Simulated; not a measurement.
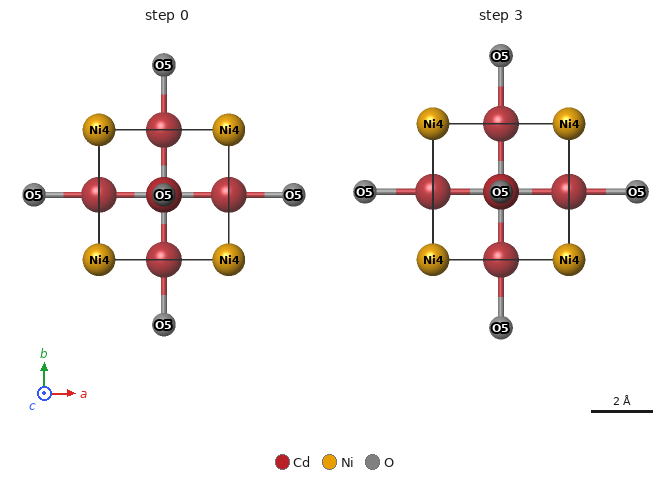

The structure of a crystal of Cd3NiO (a generated structure, set up in Pm-3m) (coarse preliminary run) before (left) and after (right) a relaxation, at one scale.

Style: ball-and-stick. Shown: the cell of the calculation, along the c axis.

These are results of DFT PBE, scalar-relativistic, plane waves, PAW, not measurements. Set-up: plane-wave cutoff 420 eV; k-point mesh 4 × 4 × 4; occupations gaussian; smearing width 0.1 eV; collinear spin; cell and atoms relaxed; force threshold 0.04 eV/Å; at most 70 steps.

Describe what moved and what it gained.

No atom moves by more than 0.005 Å relative to the cell. The drawn cell changes as follows: a = b = c 4.306 → 4.511 Å (+4.8 %); the volume changes by +15.0 %. Among the contacts that change: Cd–O 2.153 → 2.255 Å. The space group stays Pm-3m (No. 221). After 2 accepted moves (3 points after the start) the energy has fallen by 0.497 eV per cell of the calculation. All forces vanish by symmetry, so only the cell relaxes. Pressure: 14.99 GPa at the start and 0.23 GPa at the end. The SCF was repeated once at an unchanged geometry on a basis and grid sized afresh for the cell, which shifted the energy by 24.4 meV per cell of the calculation at most. The program noted that the starting moments weren't kept. Cost: 20 s on 1 thread of Intel(R) Xeon(R) Platinum 8488C (Sapphire Rapids), on a shared host, peak memory 0.47 GiB.
